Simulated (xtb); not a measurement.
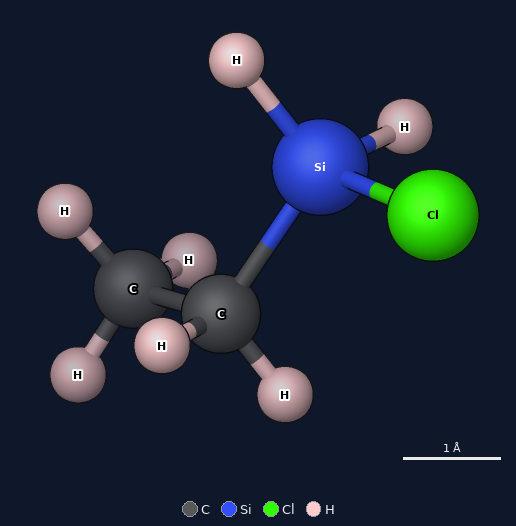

**Figure 1.** The structure as given in the input (ball-and-stick view, seen at a tilt). Bond lengths as drawn: Cl–Si 2.02 Å, C–C 1.53 Å, C–H 1.09 Å, C–Si 1.90 Å and H–Si 1.46 Å.

# Single-point calculation of C2H7ClSi

C2H7ClSi, computed with GFN2-xTB (xtb 6.7.1).

The geometry was optimised with GFN2-xTB.

### Input (coord)
```
$coord angs
     0.0557200     1.4599100     0.0361200  C
    -0.6663600     0.1174700     0.0913200  C
     0.5073600    -1.3667500    -0.0979100  Si
    -0.5857100    -3.0644200    -0.0282200  Cl
    -0.6486300     2.2824200     0.1459800  H
     0.5727800     1.5797400    -0.9126600  H
     0.7916100     1.5338200     0.8332700  H
    -1.2065400     0.0445100     1.0383900  H
    -1.4261400     0.0913000    -0.6937100  H
     1.1944900    -1.3266900    -1.3879200  H
     1.4766100    -1.4083000     0.9959500  H
$end
```

### File xcontrol
```
$chrg 0
$spin 0
$end
```

Run as:
```bash
xtb --input xcontrol --gfn 2 -- coord > out.txt
```

### What the program printed
```
* xtb version 6.7.1
   ID    Z sym.   atoms
    1    6 C      1, 2
    2   14 Si     3
    3   17 Cl     4
    4    1 H      5-11

           -------------------------------------------------
          |                Calculation Setup                |
           -------------------------------------------------

          program call               : xtb --input xcontrol --gfn 2 -- coord
          coordinate file            : coord
          omp threads                :                     1

           -------------------------------------------------
          |                 G F N 2 - x T B                 |
           -------------------------------------------------

      * Hamiltonian:
        H0-scaling (s, p, d)           1.850000    2.230000    2.230000
        zeta-weighting                 0.500000
      * Dispersion:
        s8                             2.700000
        a1                             0.520000
        a2                             5.000000
        s9                             5.000000
      * Repulsion:
        kExp                           1.500000    1.000000
        rExp                           1.000000
      * Coulomb:
        alpha                          2.000000
        third order                    shell-resolved
        anisotropic                    true
        a3                             3.000000
        a5                             4.000000
        cn-shift                       1.200000
        cn-exp                         4.000000
        max-rad                        5.000000

          ...................................................
          :                      SETUP                      :
          :.................................................:
          :  # basis functions                  35          :
          :  # atomic orbitals                  33          :
          :  # shells                           17          :
          :  # electrons                        26          :
          :  max. iterations                   250          :
          :  Hamiltonian                  GFN2-xTB          :
          :  restarted?                      false          :
          :  GBSA solvation                  false          :
          :  PC potential                    false          :
          :  electronic temp.          300.0000000     K    :
          :  accuracy                    1.0000000          :
          :  -> integral cutoff          0.2500000E+02      :
          :  -> integral neglect         0.1000000E-07      :
          :  -> SCF convergence          0.1000000E-05 Eh   :
          :  -> wf. convergence          0.1000000E-03 e    :
          :  Broyden damping             0.4000000          :
          :  net charge                          0          :
          :  unpaired electrons                  0          :
          ...................................................

 iter      E             dE          RMSdq      gap      omega  full diag
   1    -14.2070879 -0.142071E+02  0.625E+00    6.61       0.0  T
   2    -14.3016742 -0.945862E-01  0.213E+00    5.52       1.0  T
   3    -14.3045615 -0.288735E-02  0.231E+00    6.08       1.0  T
   4    -14.3086979 -0.413639E-02  0.113E+00    5.85       1.0  T
   5    -14.3079965  0.701371E-03  0.826E-01    5.92       1.0  T
   6    -14.3088091 -0.812516E-03  0.138E-01    5.81       1.0  T
   7    -14.3088338 -0.247290E-04  0.628E-02    5.79       1.0  T
   8    -14.3088404 -0.660160E-05  0.354E-02    5.79       1.0  T
   9    -14.3088431 -0.272693E-05  0.206E-02    5.79       1.5  T
  10    -14.3088453 -0.223000E-05  0.103E-02    5.79       2.9  T
  11    -14.3088456 -0.229082E-06  0.230E-03    5.79      13.1  T
  12    -14.3088456 -0.357579E-08  0.957E-04    5.79      31.5  T
  13    -14.3088456 -0.643226E-09  0.287E-04    5.79     105.1  T

   *** convergence criteria satisfied after 13 iterations ***

         #    Occupation            Energy/Eh            Energy/eV
      -------------------------------------------------------------
         1        2.0000           -1.0530205             -28.6541
       ...           ...                  ...                  ...
         7        2.0000           -0.4683264             -12.7438
         8        2.0000           -0.4567138             -12.4278
         9        2.0000           -0.4528678             -12.3232
        10        2.0000           -0.4417466             -12.0205
        11        2.0000           -0.4379264             -11.9166
        12        2.0000           -0.4239657             -11.5367
        13        2.0000           -0.4050097             -11.0209 (HOMO)
        14                         -0.1922990              -5.2327 (LUMO)
        15                         -0.1799685              -4.8972
        16                         -0.1646667              -4.4808
        17                         -0.0601615              -1.6371
        18                         -0.0600463              -1.6339
       ...                                ...                  ...
        33                          0.7687489              20.9187
      -------------------------------------------------------------
                  HL-Gap            0.2127106 Eh            5.7882 eV
             Fermi-level           -0.2986544 Eh           -8.1268 eV

 SCC (total)                   0 d,  0 h,  0 min,  0.006 sec
 SCC setup                      ...        0 min,  0.000 sec (  1.250%)
 Dispersion                     ...        0 min,  0.000 sec (  0.678%)
 classical contributions        ...        0 min,  0.000 sec (  0.272%)
 integral evaluation            ...        0 min,  0.001 sec ( 14.820%)
 iterations                     ...        0 min,  0.003 sec ( 54.270%)
 molecular gradient             ...        0 min,  0.002 sec ( 27.482%)
 printout                       ...        0 min,  0.000 sec (  1.096%)

         :::::::::::::::::::::::::::::::::::::::::::::::::::::
         ::                     SUMMARY                     ::
         :::::::::::::::::::::::::::::::::::::::::::::::::::::
         :: total energy             -14.173138799369 Eh    ::
         :: gradient norm              0.000354381955 Eh/a0 ::
         :: HOMO-LUMO gap              5.788151096791 eV    ::
         ::.................................................::
         :: SCC energy               -14.308840521143 Eh    ::
         :: -> isotropic ES            0.021035988114 Eh    ::
         :: -> anisotropic ES          0.002424026522 Eh    ::
         :: -> anisotropic XC          0.004730877662 Eh    ::
         :: -> dispersion             -0.006280291830 Eh    ::
         :: repulsion energy           0.135701721774 Eh    ::
         :: add. restraining           0.000000000000 Eh    ::
         :: total charge              -0.000000000000 e     ::
         :::::::::::::::::::::::::::::::::::::::::::::::::::::

           -------------------------------------------------
          |                Property Printout                |
           -------------------------------------------------

    * Orbital Energies and Occupations

         #    Occupation            Energy/Eh            Energy/eV
      -------------------------------------------------------------
         1        2.0000           -1.0530205             -28.6541
         2        2.0000           -0.7210718             -19.6214
         3        2.0000           -0.6057587             -16.4835
         4        2.0000           -0.5615059             -15.2794
         5        2.0000           -0.5053048             -13.7500
         6        2.0000           -0.4900709             -13.3355
         7        2.0000           -0.4683264             -12.7438
         8        2.0000           -0.4567138             -12.4278
         9        2.0000           -0.4528678             -12.3232
        10        2.0000           -0.4417466             -12.0205
        11        2.0000           -0.4379264             -11.9166
        12        2.0000           -0.4239657             -11.5367
        13        2.0000           -0.4050097             -11.0209 (HOMO)
        14                         -0.1922990              -5.2327 (LUMO)
        15                         -0.1799685              -4.8972
        16                         -0.1646667              -4.4808
        17                         -0.0601615              -1.6371
        18                         -0.0600463              -1.6339
        19                         -0.0025382              -0.0691
        20                          0.0274624               0.7473
        21                          0.0274671               0.7474
        22                          0.0387641               1.0548
        23                          0.0388378               1.0568
        24                          0.1451237               3.9490
       ...                                ...                  ...
        33                          0.7687489              20.9187
      -------------------------------------------------------------
                  HL-Gap            0.2127106 Eh            5.7882 eV
             Fermi-level           -0.2986544 Eh           -8.1268 eV

     #   Z          covCN         q      C6AA      α(0)
     1   6 C        3.764    -0.103    22.519     6.764
     2   6 C        3.698    -0.150    23.572     6.944
     3  14 Si       3.531     0.494    99.699    19.263
     4  17 Cl       0.804    -0.264   107.431    15.856
     5   1 H        0.925     0.037     2.494     2.470
     6   1 H        0.925     0.026     2.637     2.539
     7   1 H        0.925     0.026     2.639     2.540
     8   1 H        0.924     0.033     2.544     2.494
     9   1 H        0.924     0.033     2.543     2.494
    10   1 H        0.919    -0.066     4.519     3.325
    11   1 H        0.919    -0.066     4.517     3.324

 Mol. C6AA /au·bohr⁶  :       1760.278403
 Mol. C8AA /au·bohr⁸  :      59433.362380
 Mol. α(0) /au        :         68.012375

Wiberg/Mayer (AO) data.
largest (>0.10) Wiberg bond orders for each atom

 ---------------------------------------------------------------------------
     #   Z sym  total        # sym  WBO       # sym  WBO       # sym  WBO
 ---------------------------------------------------------------------------
     1   6 C    3.997 --     2 C    1.033     7 H    0.993     6 H    0.993
                             5 H    0.986
     2   6 C    3.986 --     1 C    1.033     8 H    0.976     9 H    0.976
                             3 Si   0.903
     3  14 Si   3.785 --     4 Cl   1.081     2 C    0.903    10 H    0.890
                            11 H    0.890
     4  17 Cl   1.187 --     3 Si   1.081
     5   1 H    0.998 --     1 C    0.986
     6   1 H    0.999 --     1 C    0.993
     7   1 H    0.999 --     1 C    0.993
     8   1 H    0.999 --     2 C    0.976
     9   1 H    0.999 --     2 C    0.976
    10   1 H    0.996 --     3 Si   0.890
    11   1 H    0.996 --     3 Si   0.890
 ---------------------------------------------------------------------------

Topologies differ in total number of bonds
Writing topology from bond orders to xtbtopo.mol

molecular dipole:
                 x           y           z       tot (Debye)
 q only:        0.467       0.599      -0.034
   full:        0.305       0.763      -0.009       2.088
molecular quadrupole (traceless):
                xx          xy          yy          xz          yz          zz
 q only:        2.817      -3.075      -5.718      -0.085       0.076       2.900
  q+dip:        3.147      -3.596      -7.831       0.073       0.019       4.684
   full:        2.791      -3.296      -6.376      -0.010       0.062       3.585

           -------------------------------------------------
          | TOTAL ENERGY              -14.173138799369 Eh   |
          | GRADIENT NORM               0.000354381955 Eh/α |
          | HOMO-LUMO GAP               5.788151096791 eV   |
           -------------------------------------------------

------------------------------------------------------------------------
------------------------------------------------------------------------
 total:
 *  cpu-time:     0 d,  0 h,  0 min,  0.013 sec
 * ratio c/w:     1.000 speedup
 SCF:
 *  cpu-time:     0 d,  0 h,  0 min,  0.006 sec
 * ratio c/w:     1.000 speedup
```

### Standard error
```
normal termination of xtb
```

### Results in brief

- outcome: converged
- electrons treated: 26
- total energy: −14.173139 hartree
- dispersion energy: −0.006280 hartree
- basis functions: 35
- HOMO: −11.02 eV
- LUMO: −5.23 eV
- dipole moment: 2.09 D
- hardware: 1 thread of Intel Xeon (Sapphire Rapids), 128 GiB of memory available, shared host
- peak memory: 0.07 GiB
